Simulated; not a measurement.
# Bands of the AlN/GaN superlattice, by material

A superlattice of AlN and GaN along [001], 8 atomic planes of each, on a common in-plane lattice constant of 4.4722 Å (cubic cell); both have the zinc-blende structure. The atoms are relaxed. Colours compare each state's weight in a slice in the middle of either layer; small dots are states that lie mostly near the interfaces. Calculated with the LDA functional (a plane-wave cutoff of 420 eV and 8 × 8 × 2 k-points). Zero is the highest filled state on the path.

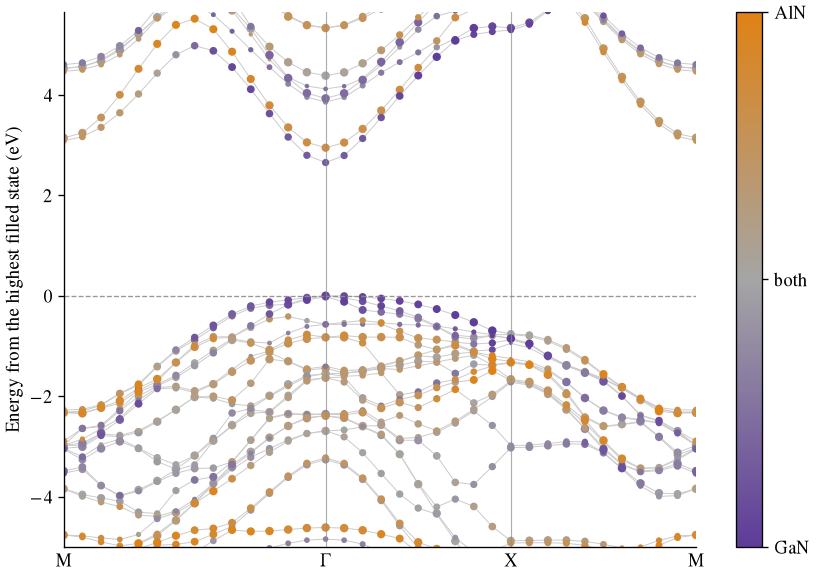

The highest filled state on the path, at Γ, and the lowest empty one, at Γ, both lie mostly on GaN. The gap between them is 2.65 eV, which LDA as a rule makes too small. With both edges on GaN, the line-up is of type I. The functional's gap error differs between the two materials, which can move close edges past each other. AlN is stretched in the plane: its atomic planes lie 7 % closer together than in a cubic crystal of that constant. Strain and the thinness of the layers move the edges, and states at Γ can stem from other points of the layers' own zones, since the long cell folds them together. Spin–orbit coupling is left out.

The run (SCF, states at listed k-points and DOS, LDA, AlGaN2, 16 atoms, k-mesh 8×8×2, cutoff 420 eV, dense mesh 12×12×4) took 76 s on 3 threads of Intel Xeon at 2.80GHz (Skylake/Cascade Lake), shared host.
